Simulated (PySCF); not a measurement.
# One shape, several levels: C2H3Cl (SMILES C=CCl)

Aim: a comparison of 6 runs (HF/3-21G, B3LYP/def2-SVPD, BHLYP/def2-SVPD, M06-L/def2-SVPD, PBE0/def2-SVPD, TPSS/def2-SVPD) of C2H3Cl. The job is set up through a Python script.

The results are computed with PySCF 2.14.0.

1 further run of the same task is left out (set aside as unsound or not needed).

## (1) Starting point

C2H3Cl has 6 atoms, charge 0, and is taken as a singlet. As SMILES, `C=CCl`. One bond was lengthened or shortened from a relaxed shape.

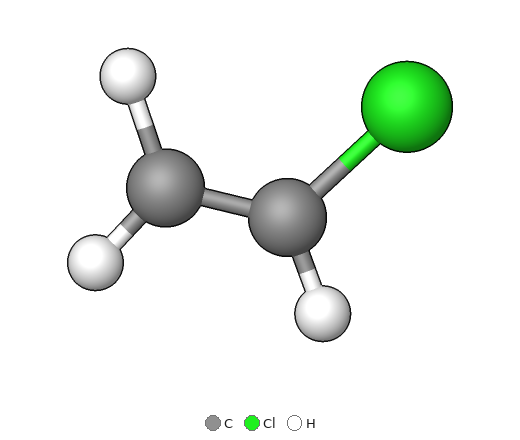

The structure, seen from a chosen angle (carbon grey, chlorine green, hydrogen white).

## (2) The energy at HF/3-21G (run 1)

mol.xyz

```xyz
6
C2H3Cl
C     -0.398662     0.323520    -0.451837
C      0.441668     0.109940     0.543173
Cl     0.960578    -1.458040     1.026983
H     -0.883050    -0.607730    -1.121290
H     -0.681492     1.339010    -0.700927
H      0.876958     0.900800     1.140603
```

run.py

```python
from pyscf import gto

system = gto.M(
    atom='mol.xyz',
    charge=0,
    verbose=4,
    basis='3-21g',
    max_memory=1860,
)

mf = system.RHF()
mf.conv_tol = 1e-10
mf.kernel()
if not mf.converged:
    mf = mf.newton().run(mf.mo_coeff, mf.mo_occ)

energy = mf.e_tot
print(f'total energy: {energy:.8f} hartree')
```

The run is started by

```bash
$ OMP_NUM_THREADS=1 python run.py
```

Log:

```text
PySCF version 2.14.0

[... 62 lines left out ...]
converged SCF energy = -534.294028899123
total energy: -534.29402890 hartree
```

It took 0.78 s on 1 thread of Arm Neoverse V1, shared host; peak memory 0.12 GiB.

## (3) The energy at B3LYP/def2-SVPD (run 2)

job.py

```python
from pyscf import gto, dft

mol = gto.M(
    atom='''
C     -0.753362     0.611364    -0.853848
C      0.834632     0.207756     1.026448
Cl     1.815229    -2.755296     1.940717
H     -1.668723    -1.148443    -2.118931
H     -1.287833     2.530362    -1.324560
H      1.657210     1.702265     2.155427
''',
    verbose=4,
    basis='def2-svpd',
    unit='bohr',
    max_memory=1860,
)

mf = dft.RKS(mol, xc='b3lyp')
mf.conv_tol = 1e-10
mf.grids.level = 5
mf.kernel()
if not mf.converged:
    mf = mf.newton().run(mf.mo_coeff, mf.mo_occ)

etot = mf.e_tot
print('Final energy', etot)
```

The run is started by

```bash
$ OMP_NUM_THREADS=1 python job.py
```

Log:

```text
PySCF version 2.14.0

[... 74 lines left out ...]
converged SCF energy = -538.001428438917
Final energy -538.0014284389167
```

Run time: 14 s. Hardware: 1 thread of Arm Neoverse V1, shared host; peak memory 0.45 GiB.

Runs 3 to 5 aren't shown in full; the table further down has their settings and results.

## (4) The energy at TPSS/def2-SVPD (run 6)

calc.py

```python
from pyscf import gto, dft

mol = gto.M(
    atom='''
C     -0.398662     0.323520    -0.451837
C      0.441668     0.109940     0.543173
Cl     0.960578    -1.458040     1.026983
H     -0.883050    -0.607730    -1.121290
H     -0.681492     1.339010    -0.700927
H      0.876958     0.900800     1.140603
''',
    basis='def2-svpd',
    verbose=3,
    charge=0,
    max_memory=1860,
)

mf = dft.RKS(mol)
mf.xc = 'tpss'
mf.conv_tol = 1e-10
mf.grids.level = 5
mf.kernel()
if not mf.converged:
    mf = mf.newton().run(mf.mo_coeff, mf.mo_occ)

e_tot = mf.e_tot
print('E(%s) = %.9f' % ('TPSS', e_tot))
```

The run is started by

```bash
$ OMP_NUM_THREADS=1 python calc.py
```

Log:

```text
converged SCF energy = -538.022879915739
E(TPSS) = -538.022879916
```

It took 28 s on 1 thread of Arm Neoverse V1, shared host; peak memory 0.47 GiB.

## (5) Overview of the runs

```
run            level  integration grid  energy (Eh)  dipole moment (D)  HOMO energy (eV)  LUMO energy (eV)  wall time
  1         HF/3-21G                 –  -534.294029               2.10            -10.25              4.30     0.78 s
  2  B3LYP/def2-SVPD                 5  -538.001428               1.44             -7.42             -0.56       14 s
  3  BHLYP/def2-SVPD                 5  -537.929404               1.54             -8.67              0.77       13 s
  4  M06-L/def2-SVPD                 5  -537.971668               1.42             -6.67             -1.05       29 s
  5   PBE0/def2-SVPD                 5  -537.735095               1.47             -7.66             -0.32       13 s
  6   TPSS/def2-SVPD                 5  -538.022880               1.46             -6.53             -1.14       28 s
```

## (6) Summary of results

| quantity | value |
| --- | --- |
| run 6: total energy | -538.02288 Eh |
| run 6: dipole moment | 1.46 D |
| run 6: HOMO energy | -6.53 eV |
| run 6: LUMO energy | -1.14 eV |
| run 6: HOMO–LUMO gap | 5.39 eV |

What this shows: The dipole moment (its size) runs from 1.42 D (M06-L/def2-SVPD) to 2.10 D (HF/3-21G). The two ends differ in method and basis. The HOMO–LUMO gap runs from 5.39 eV (TPSS/def2-SVPD) to 14.55 eV (HF/3-21G). Totals of different functionals can't be ranked against each other. All runs together took 98 s, the longest 29 s.
